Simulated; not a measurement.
# Quasiparticle gap of BeS (honeycomb bilayer), part 2 of 2

How far does one-shot GW move the PBEsol gap of BeS (honeycomb bilayer)?

PBEsol, then G0W0 on it, plane waves, PAW. Known limits of the many-body steps: not at the basis limit; coarse mesh for a sheet.

So far. Step 2 (Bands along the symmetry lines): The gap is indirect, with the least direct gap 0.18 eV higher. Step 3 (One-shot GW): The gap on the mesh goes from 3.51 eV to 5.67 eV, a correction of +2.16 eV. Between the two edge states, bare exchange in place of the xc potential would open the gap by 7.23 eV, and correlation takes back 5.06 eV.

### Step 3. One-shot GW (continued)

Level of this step: G0W0 on PBEsol, plane waves, PAW.

Limits: finite bands, cutoff and mesh; coarse mesh for a sheet. v1 is the top filled band, c1 the lowest empty one. The levels before and after the correction (eV, zero at the valence-band top of each column):

```
           conduction bottom  valence top
Kohn-Sham               3.51         0.00
     G0W0               5.67         0.00
```

```
                        level  occupation  energy (eV)
Kohn-Sham       (0 -0.5 0) v2           2       -0.928
Kohn-Sham       (0 -0.5 0) v1           2       -0.290
Kohn-Sham       (0 -0.5 0) c1           0        3.510
Kohn-Sham       (0 -0.5 0) c2           0        4.680
Kohn-Sham  (0.333 0.333 0) v2           2       -0.585
Kohn-Sham  (0.333 0.333 0) v1           2        0.000
Kohn-Sham  (0.333 0.333 0) c1           0        3.686
Kohn-Sham  (0.333 0.333 0) c2           0        4.787
     G0W0       (0 -0.5 0) v2           2       -1.038
     G0W0       (0 -0.5 0) v1           2       -0.320
     G0W0       (0 -0.5 0) c1           0        5.672
     G0W0       (0 -0.5 0) c2           0        6.985
     G0W0  (0.333 0.333 0) v2           2       -0.665
     G0W0  (0.333 0.333 0) v1           2        0.000
     G0W0  (0.333 0.333 0) c1           0        5.888
     G0W0  (0.333 0.333 0) c2           0        7.109
```

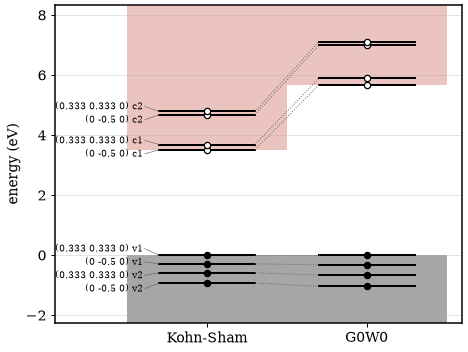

Levels before and after the correction. Shaded: valence and conduction bands. Filled marks are occupied levels, open marks empty ones.

The parts of the quasiparticle energy at the two band edges (eV; QP = start + Σx + Σc − Vxc):

```
 run               edge  start      Σx     Σc     Vxc     Z     QP
G0W0        valence top  -6.21  -17.66   1.84  -14.59  0.78  -7.44
G0W0  conduction bottom  -2.70   -4.11  -3.22   -8.26  0.82  -1.77
```

### Step 4. What spin-orbit coupling does to the gap

The many-body steps leave out spin-orbit coupling, so its effect is taken from a two-component run, with twice the bands.

This step: DFT, PBEsol with spin-orbit coupling, plane waves, PAW.

input.yaml

```yaml
crystal:
  lattice:
    - [3.4248334337, 0.0, 0.0]
    - [-1.7124167168, 2.9659927573, 0.0]
    - [0.0, 0.0, 31.1]
  atoms:
    - { symbol: Be, position: [0.3333333333, 0.6666666667, 0.436898419] }
    - { symbol: S, position: [0.6666666667, 0.3333333333, 0.4366749205] }
    - { symbol: Be, position: [0.3333333333, 0.6666666667, 0.563101581] }
    - { symbol: S, position: [0.6666666667, 0.3333333333, 0.5633250795] }
  periodic: [true, true, false]
kpoints:
  mp_grid: { grid: [6, 6, 1] }
  band_path:
    path: [[0.0, 0.0, 0.0], [0.5, 0.0, 0.0], [0.3333333333, 0.3333333333, 0.0]]
    npoints: 1
hamiltonian:
  xc: pbesol
scf:
  occupations: { method: fixed }
  n_extra_bands: 10
magnetization:
  noncollinear: true
  spin_orbit: true
output:
  eigenvalues: true
  write_density: true
  write_potential: true
  elf: true
  volumetric_format: npy
```

Started as:

```
> dft run input.yaml --threads 4 --pin off --max-ram 17510MiB --backend cpu --events-out ev --progress --plain --runs-dir out
```

Numbers of over 12 decimals in the logs are rounded to 6 here.

Output:

```text
[...]
non-collinear run that drives no moment, with spin-orbit: no starting moment large enough to seed its density (crystal.atoms[].spin), no starting occupations that ask for one, no magnetisation constraint and no magnetic field, so the semilocal B_xc is pinned to zero
Crystal: 4 atoms, lattice volume = 315.915 Å³
Basis set: ecut = 420 eV, 6127 PW (Γ)
Bands: 26, of which v1, the nominal top of the filled ones, is band 16 counted from 1 (15 counted from 0)
Symmetry: 12 space group operations + 12 with time reversal
[...]
k-points: 7 of 36 (time reversal used)
Projection manifold: j_resolved (fully-relativistic pseudo-atomic orbitals)
[...]
SCF iter   1: F=—  HF=-1954.407640 eV  |F-HF|=—  |Δ(HF+E_count)|=         —  Δρ=2.24e-2  dr2=2.00e0  dr2_m=0.00e0 (ungated)  ethr=3.10e-3  |M|=0.00e0 ∫|m|=0.00e0 μB  |m|>n=0.0e0 m-floor=0.0e0 τ_xc=0.0e0  β_m=0.30  ⟨swp⟩=9.0  Hψ=1241  notcnv=0  defer=44
[...]
SCF iter   8: F=-1953.736764 eV  HF=-1953.736764 eV  |F-HF|=8.31e-9  |Δ(HF+E_count)|=   3.13e-7  Δρ=4.27e-6  dr2=4.66e-8  dr2_m=0.00e0 (ungated)  ethr=6.25e-10  |M|=0.00e0 ∫|m|=0.00e0 μB  |m|>n=0.0e0 m-floor=0.0e0 τ_xc=0.0e0  ⟨swp⟩=35.7  Hψ=2379  notcnv=0
SCF 1 converged in 8 iterations: F = -1953.736764 eV  dr2 = 4.66e-8
[...]
SCF converged after 8 iterations
Magnetization: |M| = 0.0000 μB,  M = (+0.0000, +0.0000, +0.0000) μB
Absolute magnetization: 0.0000 μB (∫|m|)
  site 0: m = (+0.0000, +0.0000, +0.0000) μB, |m| = 0.0000 μB  (R = 0.82 Å)
  site 1: m = (+0.0000, +0.0000, +0.0000) μB, |m| = 0.0000 μB  (R = 0.82 Å)
  site 2: m = (+0.0000, +0.0000, +0.0000) μB, |m| = 0.0000 μB  (R = 0.82 Å)
  site 3: m = (+0.0000, +0.0000, +0.0000) μB, |m| = 0.0000 μB  (R = 0.82 Å)
Free energy (F): -1953.736764 eV
[...]
Internal energy: -1953.736764 eV  (E = F + TS)
E sigma→0 (E₀):  -1953.736764 eV
Fermi energy:    -6.206413 eV
[...]
--- Band table (eV; the first three rows and the last of 7) ---
  k-point 0: bands = [... 12 lower, -7.0063, -7.0063, -6.9662, -6.9662, -1.6323 (-1.6323°), -1.6323 (-1.6323°), -0.7067 (-0.7080°), -0.7067 (-0.7080°), ... 6 higher]
  k-point 1: bands = [... 12 lower, -7.4983, -7.4983, -7.4539, -7.4539, -1.1268 (-1.1268°), -1.1268 (-1.1268°), -0.4970 (-0.4971°), -0.4970 (-0.4971°), ... 6 higher]
  k-point 2: bands = [... 12 lower, -7.8261, -7.8261, -7.0798, -7.0798, -1.4735, -1.4735, -1.0664, -1.0664, ... 6 higher]
  k-point 6: bands = [... 12 lower, -6.7916, -6.7916, -6.2064, -6.2064, -2.5203, -2.5198, -1.4203, -1.4197, ... 6 higher]
  ° read free of the cell's end (the report's vacuum.weakly_bound_levels)
```

Wall time 11 s (4 threads of Arm Neoverse V1, shared host); peak memory 1 GiB.

Numbers from this step:

| Quantity | Value |
| --- | --- |
| gap | 3.510 eV |
| valence top at | K |
| conduction bottom at | M |
| least direct gap | 3.686 eV |
| cell height | 31.1 Å |
| thickness between outer atoms | 3.939 Å |
| ionisation potential (top face) | 6.206 eV |
| electron affinity (top face) | 2.697 eV |

The gap is that of PBEsol.

With spin-orbit coupling the PBEsol gap goes from 3.510 eV to 3.510 eV, a change of −0.0002 eV, read at the same corners and edge points and on the mesh. Added to the G0W0 gap, 5.672 eV, it gives 5.672 eV.

### Step 5. Summary of results

| Quantity | Value |
| --- | --- |
| PBEsol gap | 3.51 eV, indirect |
| G0W0 gap on the mesh | 5.67 eV, from k = (0.333, 0.333, 0.000) to k = (0.000, -0.500, 0.000) |
| with the spin-orbit change | 5.67 eV |
| GW settings | 6×6×1 mesh, 465 empty bands, screening to 75 eV |
| known limits | not at the basis limit; coarse mesh for a sheet |

G0W0 changes the gap by +2.16 eV, from 3.51 eV to 5.67 eV on the mesh: the valence edge shifts by −1.23 eV and the conduction edge by +0.93 eV on the run's own scale; in a sheet such absolute shifts are far from their band limit. Z is 0.78 and 0.82 at the edges, as usual for well-defined quasiparticles. The GW step took 3.8 min, about 75 times the 3 s of the PBEsol step. The run is at finite bands, cutoff and mesh; with a second rung (196 bands and 41 eV gave 5.55 eV, 473 bands and 75 eV 5.67 eV), a line in one over the bands estimates the limit at 5.76 eV on this mesh. The mesh in the plane is coarse for a sheet; gap and any exciton binding can still move on denser ones.

[Paths, hosts, dates, memory and timing lines, banners, echoed tables and standing remarks are left out of the program output.]

[Logs are printed without paths, hosts, clocks, repeated set-up lines and the standing remarks that a program may print on its own settings, such as how far it seeks lower states.]

[Runs of the session that timed out or met a known fault of the program may be left out.]

[Cells called generated may have been cut or substituted from an entry of the Crystallography Open Database or the Materials Project.]

[Hosts, paths, dates, database ids (printed as entryN), source tags and the programs' standing remarks are cut or masked in the printed files.]
